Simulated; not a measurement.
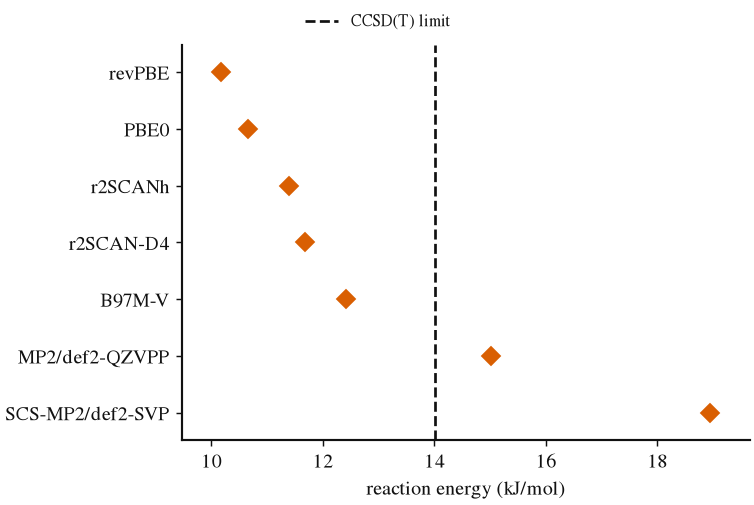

Electronic reaction energy of CH₈GeInN (C[N]([GeH3])[InH2]) + CH₆BN (BNC) → CH₈BGeN (B[N](C)[GeH3]) + CH₆InN (C[NH][InH2]) (SMILES in brackets) at several levels (functionals in def2-TZVPP unless a basis is named), isolated molecules at PBE0-D4 triple-zeta geometries, minima by their frequencies, no zero-point or thermal terms. The line is frozen-core CCSD(T) at the basis limit (MP2 extrapolated from triple and quadruple zeta, plus CCSD(T) less MP2 in a smaller set). No dispersion term is added to revPBE, PBE0 and r2SCANh. The distance of MP2/def2-QZVPP and SCS-MP2/def2-SVP to the limit includes basis error. Core potentials past Kr.

**What range do the values span, the line included?**

From 10.2 kJ/mol (revPBE) to 18.9 kJ/mol (SCS-MP2/def2-SVP).

**Give the values.**

```
           level  kJ/mol  less CCSD(T) limit
          revPBE    10.2                −3.8
            PBE0    10.7                −3.4
         r2SCANh    11.4                −2.6
       r2SCAN-D4    11.7                −2.3
          B97M-V    12.4                −1.6
  MP2/def2-QZVPP    15.0                 1.0
SCS-MP2/def2-SVP    18.9                 4.9
   CCSD(T) limit    14.0                 0.0
```

Note: no scalar relativity up to krypton; outer-core shells are correlated without core-valence functions, which makes the correlated values less sure; spin-orbit coupling is left out, and with In it can shift these values.
